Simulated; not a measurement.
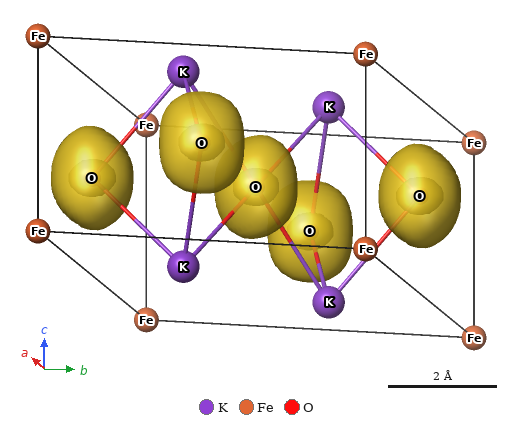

The picture shows: K2FeO3. Isosurface of the electron localisation function at 0.75 (yellow), seen at an oblique angle. Core shells and regions of very low density are left out. Sticks mark near contacts.

Space group P6/mmm; a structure generated by program, which may or may not match a known phase; spin-polarised.

Theory: DFT PBE, scalar-relativistic, plane waves, PAW.

In a PAW calculation such maps are meaningful between the atoms, not at the nuclei.

Input file:

```
crystal:
  lattice:
    - [6.1935987188, 3.2e-09, 0.0]
    - [-3.0967993621, 5.3638138297, 0.0]
    - [0.0, 0.0, 3.7737137358]
  atoms:
    - { symbol: K, position: [0.6666666667, 0.3333333333, 0.0] }
    - { symbol: K, position: [0.3333333333, 0.6666666667, 0.0] }
    - { symbol: Fe, position: [0.0, 0.0, 0.0], spin: 4.04 }
    - { symbol: O, position: [0.0, 0.5, 0.5], spin: -1.06 }
    - { symbol: O, position: [0.5, 0.0, 0.5], spin: -1.06 }
    - { symbol: O, position: [0.5, 0.5, 0.5], spin: -1.06 }
basis:
  ecutwfc: 420
kpoints:
  mp_grid: { grid: [6, 6, 10] }
hamiltonian:
  xc: pbe
scf:
  occupations: { method: gaussian, width: 0.1 }
output:
  forces: true
  stress: true
  eigenvalues: true
  populations: true
  write_density: true
  write_potential: true
  elf: true
  volumetric_format: npy
magnetization:
  spin_polarized: true
relax:
  adjacent_minimum: "off"
  f_tol: 0.01
  max_steps: 80
  cell: { stress_tol: 0.05 }
```

Command:

```sh
dft run input.yaml --threads 1 --pin off --max-ram 2560MiB --backend cpu --events-out ev --progress --plain --runs-dir out
```

Below, planes, directions and counts refer to the conventional cell (a = 6.19 Å, b = 6.19 Å, c = 3.77 Å, α = 90.00°, β = 90.00°, γ = 120.00°).

The fields are those of the run's last geometry, not of the input's.

### Describe the localisation domains.

At this value the surface marks out three regions wrapped around O (the valence shell of each), counted in one cell of 6 atoms. Any copies at cell faces, edges or corners count once.

Values along some short contacts:
K–O (2.60 Å): the ELF is about 0.05 at the midpoint: no shared electron pair shows on this line. K–Fe (3.58 Å): the ELF is about 0 at the midpoint; no localised pair shows between them.

The PBE cell relaxation behind this (6 atoms in its input) took 3.1 min on one thread of Intel Xeon at 2.5 GHz (Skylake/Cascade Lake), with a peak memory of 0.64 GiB. The host was shared with other jobs. The program was a development build.
